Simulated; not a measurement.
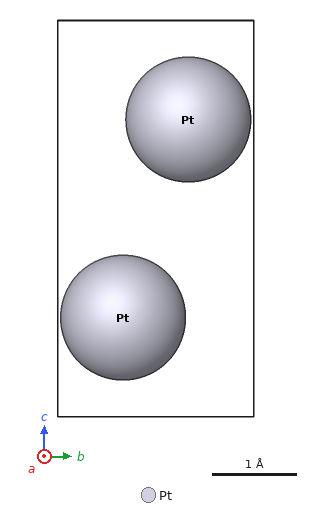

This is the input geometry for a relaxation of crystalline Pt (built on the hcp type). The picture is a spheres-only view of the cell of the calculation, seen along the a axis.

Case: volume 15.191 Å^3/atom.

Level of theory: DFT r2SCAN, scalar-relativistic, plane waves, PAW.

The input:
```yaml
crystal:
  lattice:
    - [2.7152405819, 0.0, 0.0]
    - [-1.3576202909, 2.3514673213, 0.0]
    - [0.0, 0.0, 4.7585760574]
  atoms:
    - { symbol: Pt, position: [0.3333333333, 0.6666666667, 0.75] }
    - { symbol: Pt, position: [0.6666666667, 0.3333333333, 0.25] }
basis:
  ecutwfc: 600
  ecutrho_ratio: 5
kpoints:
  mp_grid: { grid: [18, 18, 10] }
hamiltonian:
  xc: r2scan
scf:
  occupations: { method: gaussian, width: 0.05 }
output:
  forces: true
  stress: true
  eigenvalues: true
relax:
  f_tol: 0.04
  max_steps: 40
  cell: { stress_tol: 0.4, fix: [volume] }
```

Predict the outcome.

Answer. Over 1 accepted move (2 points after the start) the energy falls by 0.6 meV per cell of the calculation. All forces vanish by symmetry, so only the cell relaxes. The pressure goes from 4.12 to 3.86 GPa. At 1 point the geometry stayed and the basis and grid were re-selected for the new cell (energy shift of less than 0.05 meV per cell of the calculation at most each time). No atom moves by more than 0.005 Å relative to the cell. The drawn cell changes at constant volume: a = b 2.715 → 2.723 Å (+0.3 %), c 4.759 → 4.730 Å (−0.6 %). Near-neighbour distances that change, for instance: Pt1–Pt2 2.849 → 2.840 Å, Pt1–Pt1 2.715 → 2.723 Å. The space group stays P6_3/mmc (No. 194).

The structure at the end:

```
Pt
1.0
     2.72329    0.00000    0.00000
    -1.36165    2.35844    0.00000
     0.00000    0.00000    4.73047
Pt
2
Cartesian
  0.0000 1.5723 3.5479
  1.3616 0.7861 1.1826
```

Time and hardware: the r2SCAN fixed-volume relaxation behind this (2 atoms in its input) needed 28 s of wall time on 2 threads (processor not recorded). The program was a development build.
